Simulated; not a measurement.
# Calculations on ZrH₄O₂Cl₂

**1. Relaxation**

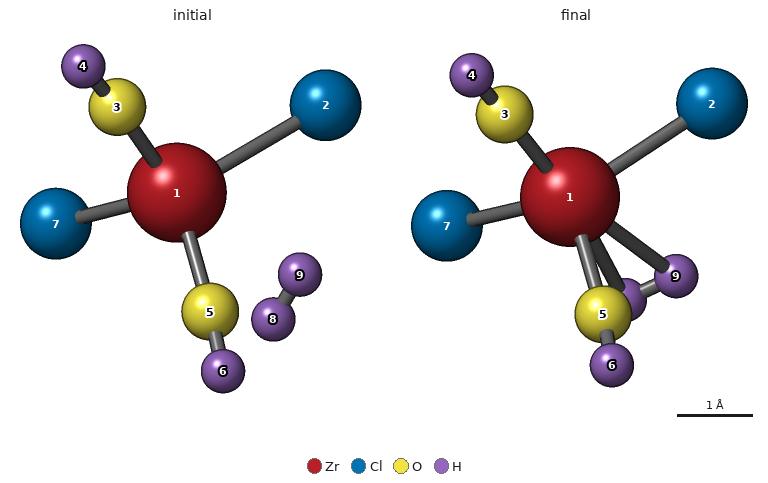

The structure of ZrH4O2Cl2 before (left) and after (right) a relaxation, at one scale.

Style: ball-and-stick. Shown from a free direction.

The run was meant to prepare an end point of a later path (reaction) calculation, from a guessed geometry; whether the relaxed structure still is that end point isn't judged here.

Theory: RKS LDA/def2-SVP. (no spin polarisation; force threshold 0.03 eV/Å; at most 50 steps)

Question: What changed between the two?

Answer: The energy falls by 0.205 eV in 8 accepted moves (9 points after the start). Largest force component: 1.5 eV/Å at the start, 0.0064 eV/Å at the end. The line search rejected the trial step at point 3 of the run, counted from 0. The largest move after the best rigid fit is that of H8, 0.54 Å. By element the largest moves are H 0.54 Å, Zr 0.19 Å, O 0.18 Å, Cl 0.17 Å. Near-neighbour distances that change, for instance: Zr1–H8 3.048 → 2.426 Å, Zr1–H9 2.801 → 2.426 Å, Zr1–Cl2 2.476 → 2.366 Å, H8–H9 0.731 → 0.793 Å. New bonds form, among them: Zr1–H8 (3.05 → 2.43 Å). Among the angles between lasting bonds that change: Zr1–O5–H6 175.0° → 164.9°, Cl2–Zr1–Cl7 114.6° → 119.4°, Cl2–Zr1–O3 106.1° → 102.9°.

Limits of the set-up: the start holds two separate molecules, 2.6 Å apart at their closest, whose relative position is a soft coordinate and is computed without a dispersion correction.

**2. Relaxation**

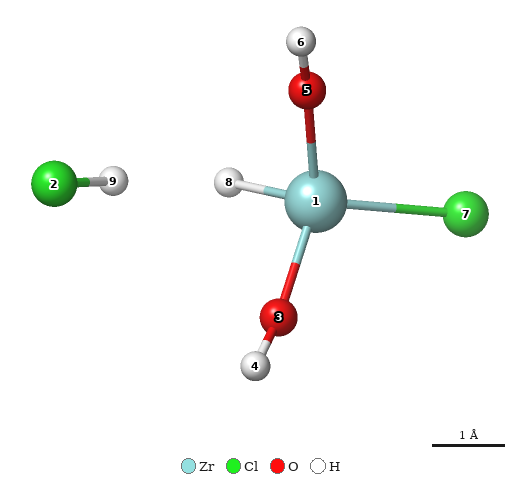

This is the input geometry for a relaxation of ZrH$_{4}$O$_{2}$Cl$_{2}$. A ball-and-stick model, seen face on.

The run was meant to prepare an end point of a later path (reaction) calculation, from a guessed geometry; whether the relaxed structure still is that end point isn't judged here.

Method: RKS LDA/def2-SVP.

Input file:
```yaml
crystal:
  periodic: [false, false, false]
  atoms:
    - { symbol: Zr, position_ang: [-0.61907, -0.513237, -0.55925] }
    - { symbol: Cl, position_ang: [-0.05876, 0.910723, 2.825322] }
    - { symbol: O, position_ang: [1.230396, -0.683219, -0.209155] }
    - { symbol: H, position_ang: [2.169542, -0.520451, -0.025831] }
    - { symbol: O, position_ang: [-1.276505, 1.245967, -0.762582] }
    - { symbol: H, position_ang: [-1.442516, 2.195442, -0.873274] }
    - { symbol: Cl, position_ang: [-1.296411, -1.894257, -2.322892] }
    - { symbol: H, position_ang: [-1.467055, -1.175831, 0.956783] }
    - { symbol: H, position_ang: [-0.78792, -0.092336, 2.293678] }
basis:
  gaussian: { orbitals: def2-SVP }
hamiltonian:
  xc: lda
relax:
  f_tol: 0.03
  max_steps: 50
```

Run as
```bash
dft run input.yaml --threads 4 --pin off --max-ram 5120MiB --backend cpu --events-out ev --progress --plain --runs-dir out
```

Where does the relaxation end?

Answer. The atom that moves furthest after the best rigid fit is Cl7 (1.61 Å). Largest moves by element: Cl 1.61 Å, H 1.52 Å, Zr 0.90 Å, O 0.65 Å. Near-neighbour distances that change, for instance: Zr1–Cl2 3.714 → 2.366 Å, Cl2–H9 1.349 → 2.607 Å, H8–H9 1.850 → 0.793 Å, Zr1–H8 1.859 → 2.424 Å. New bonds form, among them: H8–H9 (1.85 → 0.79 Å), Zr1–Cl2 (3.71 → 2.37 Å). Bonds break, among them: Cl2–H9 (1.35 → 2.61 Å). Bond angles that change, for instance: O5–Zr1–H8 105.1° → 168.9°, Cl7–Zr1–H8 105.8° → 66.0°, O3–Zr1–H8 105.3° → 79.9°. The energy falls by 41.7 kcal/mol in 22 accepted moves (24 points after the start). Largest force component: 0.52 eV/Å at the start, 0.005 eV/Å at the end. The line search rejected the trial steps at points 13, 20 of the run, counted from 0. Cost: 22 s on 4 threads of Arm Neoverse V2 (shared host), peak memory 0.17 GiB.

Final geometry:

```xyz
9

Zr   -0.6388    0.1394    0.0570
Cl   -1.2036    0.9812    2.1949
O     1.1906   -0.3463   -0.0518
H     2.1353   -0.3961   -0.2628
O    -0.8524    1.6471   -1.0562
H    -0.9048    2.4197   -1.6388
Cl   -2.0419   -1.4707   -0.9612
H    -0.6961   -1.9895    1.2143
H    -0.5367   -1.5121    1.8274
```

The end point in the same view:

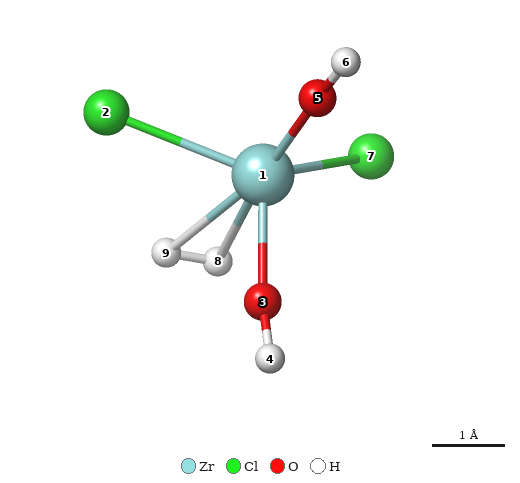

**3. Path**

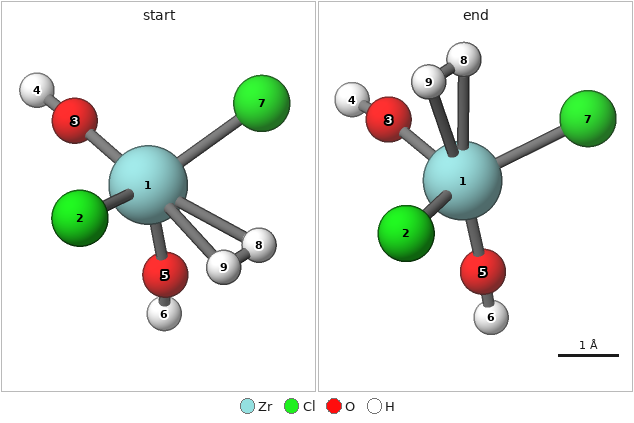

The two relaxed end points of a path for ZrH$_{4}$O$_{2}$Cl$_{2}$. Style: ball-and-stick. Shown from a free direction.

Level of theory: RKS LDA/def2-SVP.

Run with 7 movable images; climbing image; force threshold 0.03 eV/Å; iteration limit 60.

Start:
```xyz
9

Zr   -0.1266   -0.2479    0.1676
Cl    0.3121    0.0187    2.4774
O     1.6010   -0.2719   -0.5895
H     2.4738   -0.2335   -1.0088
O    -1.0037    1.2651   -0.5646
H    -1.2295    2.0668   -1.0603
Cl   -1.0713   -2.2741   -0.6072
H    -2.3870   -0.6466    0.9540
H    -2.1171   -0.2036    1.5542
```

End:
```xyz
9

Zr   -0.6251    0.1644    0.0832
Cl   -0.8935    1.0168    2.2741
O     1.1270   -0.4983   -0.2087
H     2.0371   -0.6376   -0.5117
O    -0.7922    1.7071   -0.9893
H    -0.8225    2.4920   -1.5566
Cl   -2.2749   -1.2785   -0.8079
H    -0.7847   -1.9702    1.2203
H    -0.5196   -1.5229    1.8194
```

Question: Predict the minimum-energy path and its barrier.

Answer: The two ends have the same energy, and the highest point, image 4, lies 0.218 eV above the start. No bond forms or breaks between the ends. Bond angles that change up to the highest image, for instance: O5–Zr1–H8 79.9° → 126.0°, O3–Zr1–H8 168.9° → 124.8°. The band converged in 15 iterations, with a climbing image at the top. At the top, the vibrational analysis gives one imaginary mode (145i cm⁻¹), as a transition state must have.

Energies of the converged images:

```json
{"image": "0", "path (Å)": "0.00", "E (eV)": "0.000"}
{"image": "1", "path (Å)": "0.55", "E (eV)": "0.037"}
{"image": "2", "path (Å)": "1.10", "E (eV)": "0.117"}
{"image": "3", "path (Å)": "1.66", "E (eV)": "0.190"}
{"image": "4", "path (Å)": "2.21", "E (eV)": "0.218"}
{"image": "5", "path (Å)": "2.75", "E (eV)": "0.185"}
{"image": "6", "path (Å)": "3.28", "E (eV)": "0.112"}
{"image": "7", "path (Å)": "3.82", "E (eV)": "0.035"}
{"image": "8", "path (Å)": "4.36", "E (eV)": "0.000"}
```

The geometry at the top of the path:

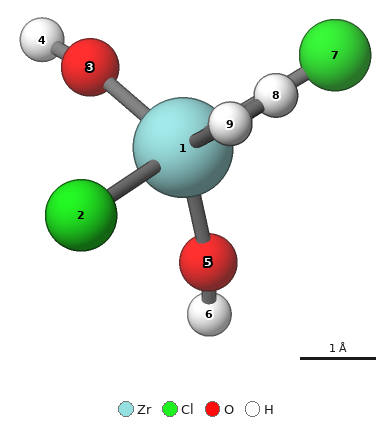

Cost: 88 s on 4 threads of Arm Neoverse V2, on a shared host, peak memory 0.17 GiB.
